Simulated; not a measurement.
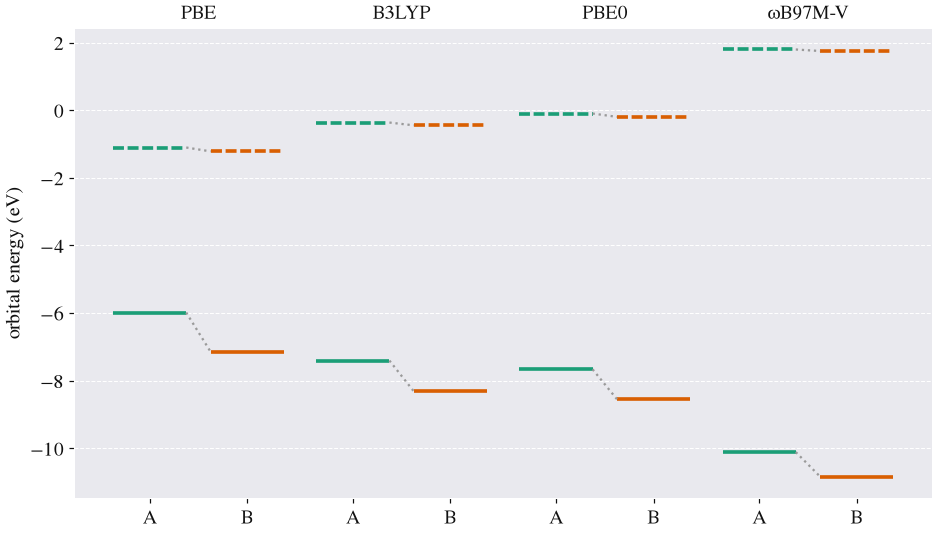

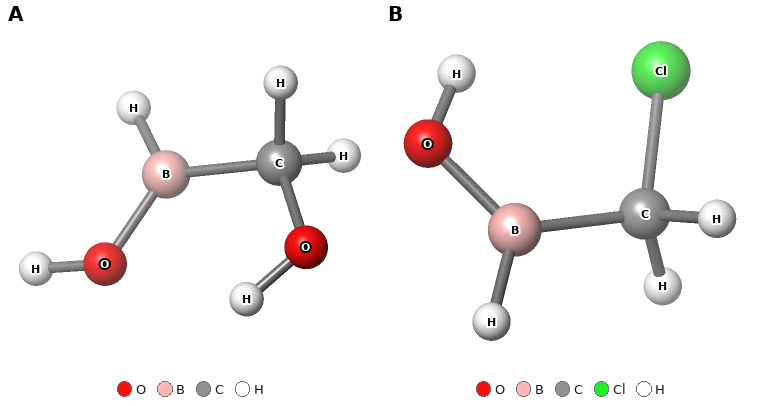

One change: A, CH₅BO₂ (SMILES OBCO), becomes B, CH₄BClO (SMILES OBCCl). OH on C is replaced by Cl. HOMO (solid) and LUMO (dashed) computed in def2-TZVPP at PBE0-D4/def2-TZVP geometries, both minima by their frequencies, gas phase. Empty levels above zero depend strongly on the basis.

**What does the change do to HOMO and LUMO?**

PBE: the HOMO falls by 1.16 eV, the LUMO falls by 0.11 eV, and the separation goes from 4.88 to 5.93 eV. B3LYP: the HOMO falls by 0.91 eV, the LUMO falls by 0.08 eV, and the separation goes from 7.04 to 7.87 eV. PBE0: the HOMO falls by 0.89 eV, the LUMO falls by 0.10 eV, and the separation goes from 7.56 to 8.35 eV. ωB97M-V: the HOMO falls by 0.73 eV, the LUMO falls by 0.05 eV, and the separation goes from 11.91 to 12.59 eV.

**Do the functionals agree on the effect?**

They agree on the direction for both levels; the HOMO shift lies between −1.16 and −0.73 eV and the LUMO shift between −0.11 and −0.05 eV, while the separations themselves differ by up to 7.0 eV between functionals.

Caveats: one conformer of each flexible molecule.
